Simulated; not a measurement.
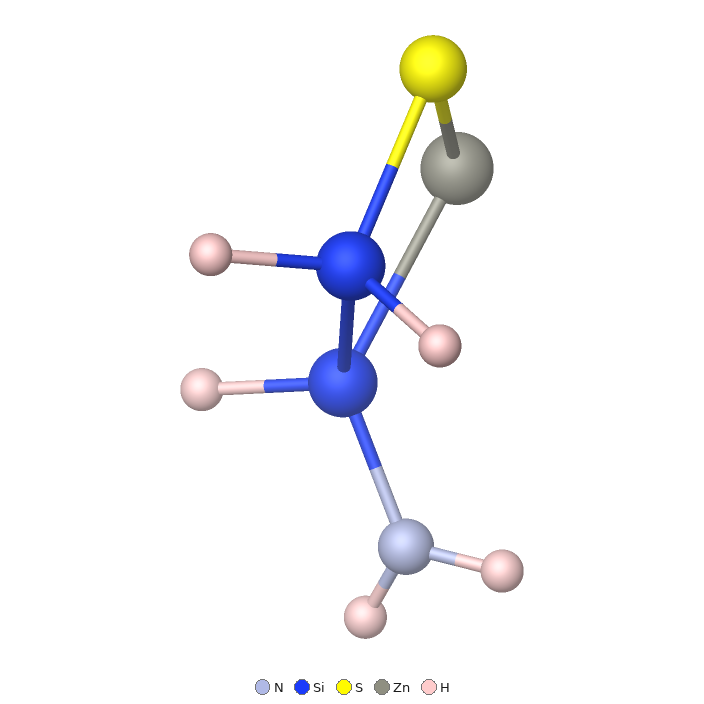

Rendered structure (ball-and-stick style).

The geometry was computed by an optimisation with PBE0-D4/def2-TZVP.

Count the atoms of each element.

Answer. H₅NSSi₂Zn, 10 atoms: 5 hydrogen, 1 nitrogen, 1 sulfur, 2 silicon and 1 zinc.

Give the symmetry (Schoenflies symbol).

Answer. C1.

More results for the same structure follow; atom numbers are the same in all pictures, views and colours differ.

## Geometry

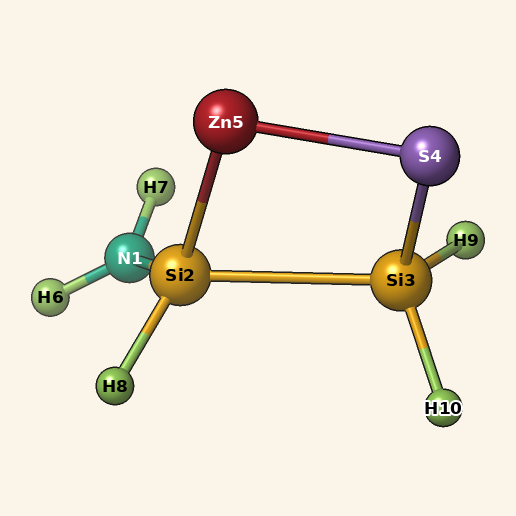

N1 lies behind Si2. The molecule seen a little off the Si2–N1 bond, Si2 in front. Depth is shown by fading: the farther an atom, the more it takes the colour of the background.

What is the torsion angle Zn5–Si2–N1–H6? The sign is positive where the front bond must turn clockwise to cover the back bond.

Answer. −122°, anticlinal.

## Dipole moment

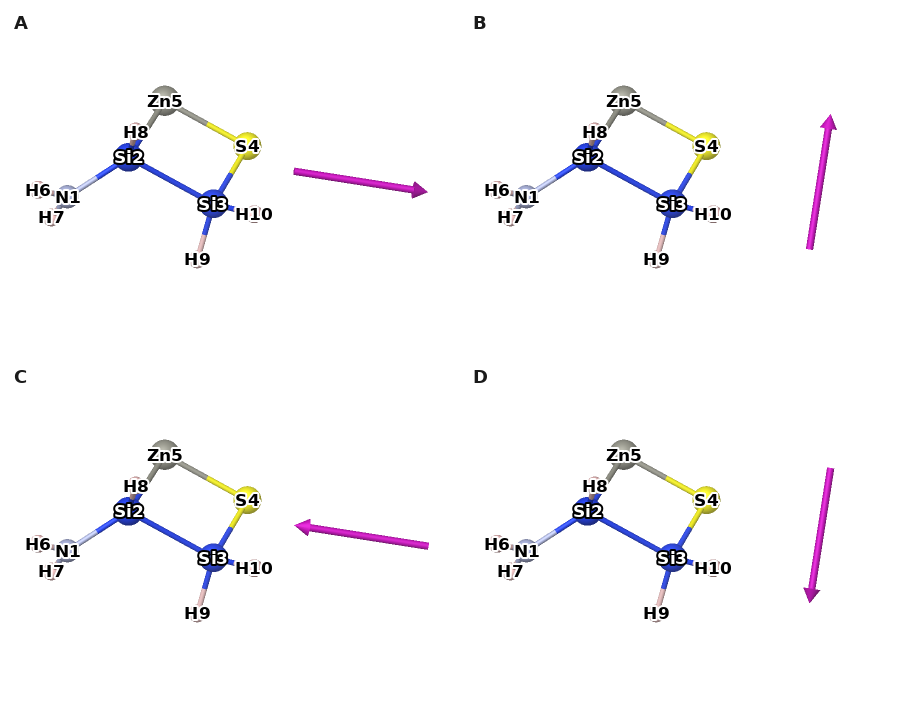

The same molecule four times, each with an arrow. Properties computed with RKS PBE0-D4/def2-TZVP.

Which arrow points along the dipole moment, from the negative to the positive end?

Answer. C. The dipole moment is 4.03 D; it points from the side of S4, H10 to the side of H6 (the outermost atoms at the two ends).

## Vibrations

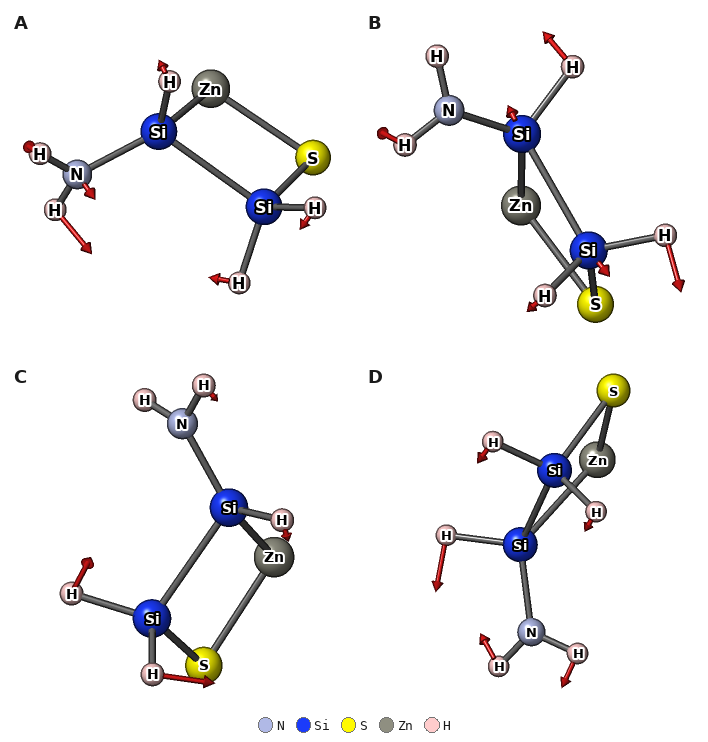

4 normal modes of one molecule or complex, as arrows. Harmonic vibrations computed with RKS PBE0-D4/def2-TZVP at a stationary point of the same level.

Match the panels to the wavenumbers 120 cm⁻¹, 379 cm⁻¹, 685 cm⁻¹, 939 cm⁻¹.

Answer. A: 120 cm⁻¹
B: 379 cm⁻¹
C: 939 cm⁻¹, H–Si–H bending
D: 685 cm⁻¹, angle bending

## Charges

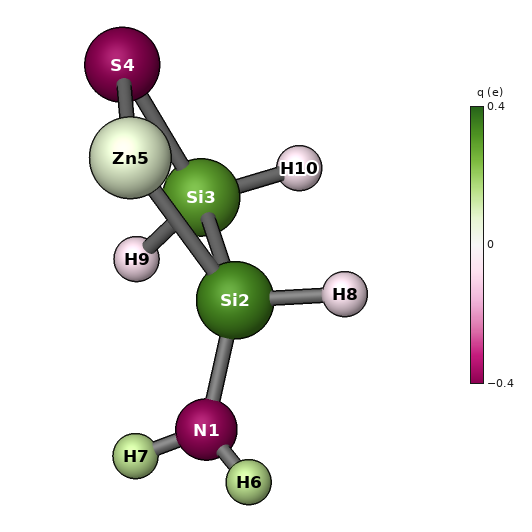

Atoms are coloured by their Mulliken charges. Level of theory: RKS B3LYP-D4/def2-TZVPP.

Which atom carries the highest charge (most positive or least negative)?

Answer. Si2 (0.33 e).

And the lowest?

Answer. S4 (−0.40 e).

Give the Mulliken charges atom by atom.

```
atom  value (e)
  N1      −0.39
 Si2       0.33
 Si3       0.30
  S4      −0.40
 Zn5       0.08
  H6       0.15
  H7       0.14
  H8      −0.07
  H9      −0.08
 H10      −0.07
```

Mulliken values depend strongly on the basis set and can even reverse the polarity of a bond.

Wall time of the runs with 10 atoms in the input: B3LYP-D4/def2-TZVPP single point, 11 s; PBE0-D4/def2-TZVP relaxation, 87 s; PBE0-D4/def2-TZVP vibrational analysis, 3.7 min. They ran on 4 threads of Arm Neoverse V2. Launch command: `dft run in.yaml --threads 4 --pin off --events-out ev --progress --plain --max-ram 10444MiB`. This isn't a like-for-like benchmark. The hosts were shared, and the program was a development build.
